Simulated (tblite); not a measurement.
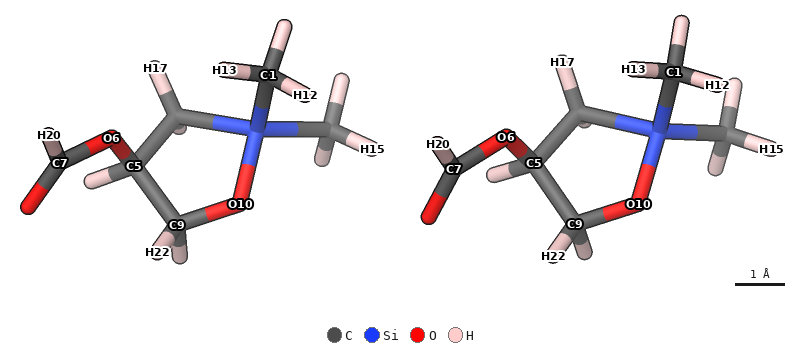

Two geometries of C6H12O3Si, drawn at one scale. One is the start of a relaxation, the other its converged end. The picture is a stick view, seen from a free direction.

Method: tblite 0.8.0, GFN2-xTB geometry optimisation, gas phase. 

Which one is relaxed?

The left one is the relaxed one. An H atom moves most after the best rigid fit: 0.37 Å. Largest moves by element: H 0.37 Å, O 0.23 Å, C 0.18 Å, Si 0.10 Å. Among the contacts that change: C–O 1.457 → 1.399 Å, C–Si 1.844 → 1.899 Å, C–O 1.362 → 1.316 Å, O–Si 1.676 → 1.649 Å. Bond angles that change, for instance: C–C–H 110.5° → 114.5°, Si–C–H 111.9° → 115.9°, Si–O–C 111.2° → 114.9°. After 95 geometry steps the energy has fallen by 29.4 kJ/mol. The run took 1.5 s on 1 thread of Arm Neoverse N1, on a shared host.
